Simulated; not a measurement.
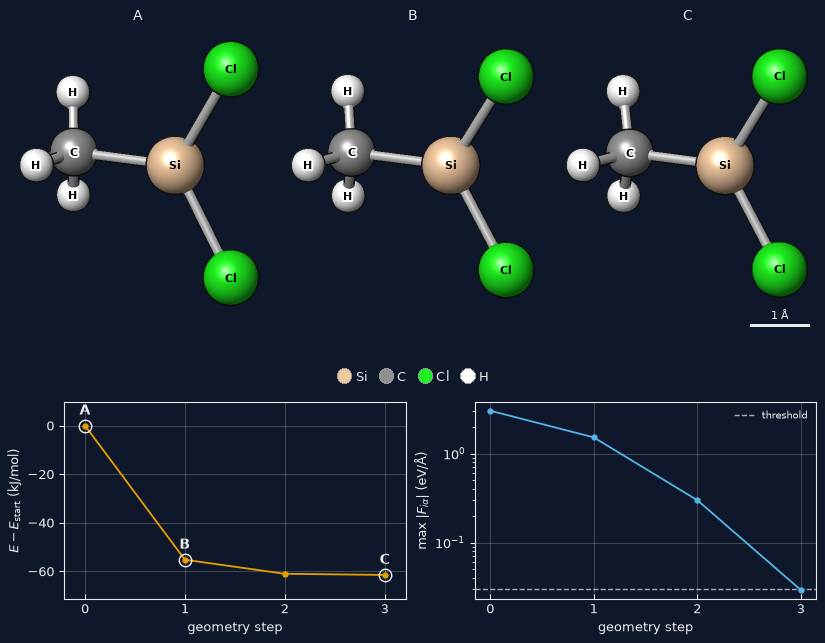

Frames of a relaxation of CH$_{3}$Cl$_{2}$Si (charge +1), marked on the history of the run. A ball-and-stick model, seen at a tilt.



All numbers below come from RKS PBE-D4/def2-SVP.

Input
```yaml
crystal:
  periodic: [false, false, false]
  atoms:
    - {symbol: Si, position_ang: [0.371161, -0.899039, 0.282746]}
    - {symbol: C, position_ang: [-0.335482, 0.815703, -0.306910]}
    - {symbol: Cl, position_ang: [-0.930741, -2.546862, 0.638595]}
    - {symbol: Cl, position_ang: [2.451666, -1.143672, 0.668171]}
    - {symbol: H, position_ang: [-1.201171, 0.568086, -0.866257]}
    - {symbol: H, position_ang: [-0.535753, 1.251212, 0.638512]}
    - {symbol: H, position_ang: [0.464937, 1.266336, -0.835928]}
basis:
  gaussian: {orbitals: def2-SVP}
total_charge: 1
hamiltonian: {xc: pbe, dispersion: d4}
relax: {f_tol: 0.03, max_steps: 250}
```

Command:
```bash
dft run in.yaml --threads 2 --pin off --events-out ev --progress --plain --max-ram 4352MiB
```

**Describe the path.**

The largest moves after the best rigid fit, 0.14 Å, are those of Cl3 and Cl4. Largest moves by element: Cl 0.14 Å, C 0.12 Å, H 0.06 Å, Si 0.01 Å. Among the contacts that change: Si1–Cl3 2.130 → 1.995 Å, Si1–C2 1.946 → 1.830 Å, C2–H6 1.060 → 1.115 Å, C2–H5 1.060 → 1.110 Å. Bond angles that change, for instance: Si1–C2–H6 99.2° → 107.7°, H5–C2–H6 114.4° → 108.7°, Si1–C2–H5 104.5° → 110.0°. The energy falls by 61.5 kJ/mol in 3 geometry steps. The largest force component goes from 3 to 0.029 eV/Å. From step 0 to 1: Cl atoms move most (0.13 Å), energy −55.2 kJ/mol. From step 1 to 3: C2 moves most (0.06 Å), energy −6.27 kJ/mol.

```json
{"step": "0", "E − E(0), kJ/mol": "0.00", "largest force component, eV/Å": "3.0291"}
{"step": "1", "E − E(0), kJ/mol": "-55.19", "largest force component, eV/Å": "1.5202"}
{"step": "2", "E − E(0), kJ/mol": "-60.99", "largest force component, eV/Å": "0.2998"}
{"step": "3", "E − E(0), kJ/mol": "-61.46", "largest force component, eV/Å": "0.0294"}
```

Timing: the run behind this (7 atoms in its input) took 5.5 s of wall time on 2 threads of Arm Neoverse V2. The host was shared, and the program was a development build.
